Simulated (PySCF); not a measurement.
```json
{"atom": "O", "x (Å)": "-3.1066", "y (Å)": "0.0546", "z (Å)": "0.1214"}
{"atom": "C", "x (Å)": "-1.7435", "y (Å)": "0.0299", "z (Å)": "0.0586"}
{"atom": "C", "x (Å)": "-1.0573", "y (Å)": "1.2430", "z (Å)": "0.0579"}
{"atom": "C", "x (Å)": "0.3159", "y (Å)": "1.2568", "z (Å)": "-0.0111"}
{"atom": "C", "x (Å)": "1.0623", "y (Å)": "0.0688", "z (Å)": "-0.0744"}
{"atom": "Si", "x (Å)": "2.8957", "y (Å)": "0.1023", "z (Å)": "-0.2320"}
{"atom": "C", "x (Å)": "0.3498", "y (Å)": "-1.1388", "z (Å)": "-0.0719"}
{"atom": "C", "x (Å)": "-1.0262", "y (Å)": "-1.1608", "z (Å)": "-0.0040"}
{"atom": "H", "x (Å)": "-3.4458", "y (Å)": "-0.8481", "z (Å)": "0.1094"}
{"atom": "H", "x (Å)": "-1.6262", "y (Å)": "2.1582", "z (Å)": "0.1113"}
{"atom": "H", "x (Å)": "0.8339", "y (Å)": "2.2056", "z (Å)": "-0.0115"}
{"atom": "H", "x (Å)": "3.6277", "y (Å)": "-1.1313", "z (Å)": "-0.0161"}
{"atom": "H", "x (Å)": "3.5826", "y (Å)": "1.3466", "z (Å)": "0.0565"}
{"atom": "H", "x (Å)": "0.8906", "y (Å)": "-2.0737", "z (Å)": "-0.1177"}
{"atom": "H", "x (Å)": "-1.5575", "y (Å)": "-2.1050", "z (Å)": "0.0018"}
```

Geometry: GFN2-xTB.

These are results of UKS B3LYP, pcH-1 on C H O Si, non-relativistic, mean-field spin-orbit, GIAO (PySCF), not measurements.

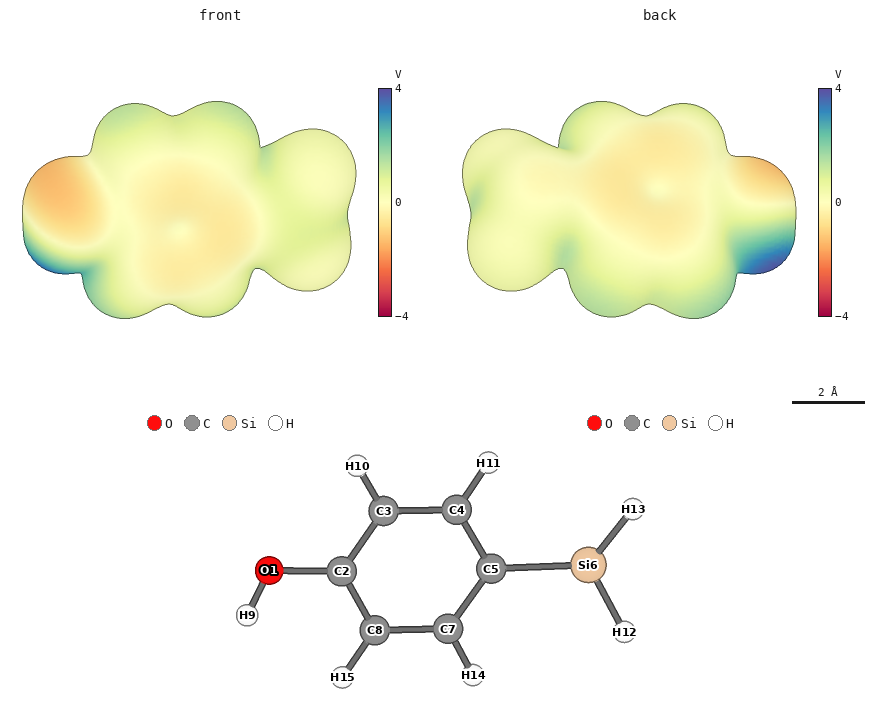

C6H7OSi (SMILES Oc1ccc([SiH2])cc1) (doublet). The electrostatic potential painted on the density surface at 0.004 e/bohr³, seen from the front and from behind; red is negative and blue positive. The bare structure is drawn below in the same view.

Question: Where is the surface potential most negative and most positive?

Answer: The most negative region (about −1.3 V, or −30 kcal/mol for a unit charge) lies over O1, the most positive (about +3.7 V, or +85 kcal/mol for a unit charge) over H9. O1 is a likely acceptor of a hydrogen bond.

Cost: the PySCF run behind this (15 atoms in its input) needed 84 s (wall time) on one thread of Arm Neoverse V1, with a peak memory of 0.96 GiB. The host was shared with other jobs, which can slow a run.
